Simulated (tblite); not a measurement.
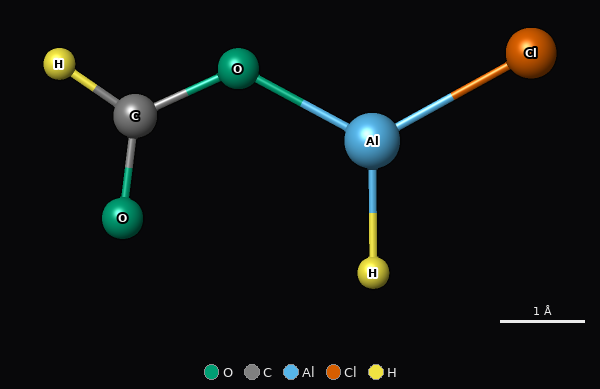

*The structure as given in the input (ball-and-stick view, seen on its broad side). Sticks mark near contacts.*

# Property calculation, with input and output: CH₂AlClO₂

CH₂AlClO₂, computed with GFN2-xTB, R-SCC, in an applied electric field (tblite 0.8.0).

The atoms were displaced at random from an optimised geometry.

## The program's output
```
gas phase: E = -17.01920149 Eh, dipole 2.188 D
solvent          dG(solv)/kJ/mol   dipole/D
aniline            -24.5195        2.455
benzene            -24.5135        2.301
octanol            -20.7235        2.432
chcl3              -27.3754        2.363
dmso               -29.9202        2.519
dioxane            -28.6839        2.464
phenol             -22.6292        2.468
furane             -24.0609        2.346
```

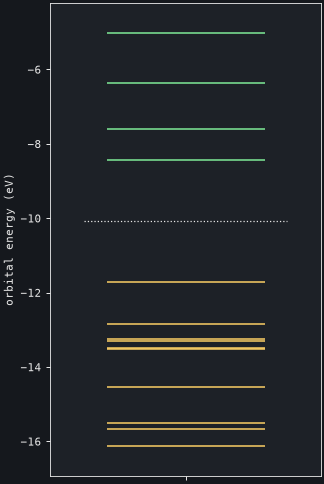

*Orbital energies near the frontier; the dotted line parts filled from empty levels, and levels within 0.02 eV of each other stand side by side.*

Highest filled −11.72 eV, lowest empty −8.43 eV, 3.29 eV apart.

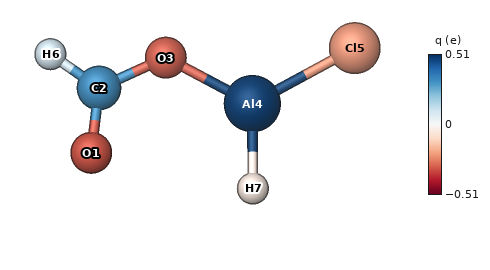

*Mulliken charges, as the colour of each atom (ball-and-stick view, seen on its broad side; atoms are numbered from 1 in the order of the input).*

By element: O −0.32 to −0.31, C +0.32, Al +0.48, Cl −0.23 and H −0.05 to +0.09 e.

The run was set up as follows.

## Input file (xtb_job.py)
```python
# GFN2-xTB solvation energies
import json
import numpy as np
from tblite.interface import Calculator
from tblite.library import ffi
from tblite.interface import symbols_to_numbers

symbols = list(map(str, np.loadtxt("start.xyz", skiprows=2, usecols=0, dtype=str, ndmin=1)))
numbers = np.array(symbols_to_numbers(symbols))
positions = np.loadtxt("start.xyz", skiprows=2, usecols=(1, 2, 3), ndmin=2) / 0.52917721

def energy(solvent=None):
    calculator = Calculator("GFN2-xTB", numbers, positions, charge=0, uhf=0)
    calculator.set("verbosity", 0)
    calculator.set("max-iter", 80)
    calculator.set("mixer-damping", 0.2)
    calculator.set("accuracy", 0.1)
    calculator.set("guess", 0)  # sad
    calculator.add("electric-field", ffi.new("double[3]", [0.008, -0.0071, 0.0006]))  # atomic units
    if solvent:
        calculator.add("alpb-solvation", solvent)
    return calculator.singlepoint()

sp = energy()
solvents = ["aniline", "benzene", "octanol", "chcl3", "dmso", "dioxane", "phenol", "furane"]
runs = [energy(s) for s in solvents]
print(f"gas phase: E = {sp.get('energy'):.8f} Eh, dipole {np.linalg.norm(sp.get('dipole')) * 2.541746:.3f} D")
print("solvent          dG(solv)/kJ/mol   dipole/D")
for s, x in zip(solvents, runs):
    print(f"{s:<14} {(x.get('energy') - sp.get('energy')) * 2625.4996:12.4f} {np.linalg.norm(x.get('dipole')) * 2.541746:12.3f}")
out = {k: np.asarray(sp.get(k)).tolist() for k in ("energy", "gradient", "charges", "dipole", "orbital-energies", "orbital-occupations")}
out.update(symbols=symbols, positions=(positions * 0.529177210903).tolist(), state_energies=[float(x.get("energy")) for x in runs], state_dipoles=[float(np.linalg.norm(x.get("dipole"))) for x in runs])
json.dump(out, open("results.json", "w"))
```

## File start.xyz
```
7

O      0.435661    -1.856769     0.511494
C      0.801947    -0.795486     1.046503
O      0.445164     0.428451     0.531688
Al    -0.663340     0.752414    -0.891190
Cl    -1.199571     2.773605    -1.549102
H      1.527177    -0.868775     1.878702
H     -1.329537    -0.493672    -1.632790
```

Launch command:
```bash
python xtb_job.py
```

## Summary

```tsv
quantity	value
outcome	converged
total energy	−17.019201 hartree
basis functions	32
largest force	3.886 eV/Å
HOMO	−11.72 eV
LUMO	−8.43 eV
dipole moment	2.19 D
hardware	1 thread of Arm Neoverse V1, 24 GiB of memory available, shared host
peak memory	0.11 GiB
```

## Notes

Settings chosen away from the usual ones: accuracy; damping; field; guess; max_iter.

The tblite run behind this (7 atoms in its input) took 0.24 s on one thread of Arm Neoverse V1. The machine was shared with other jobs.
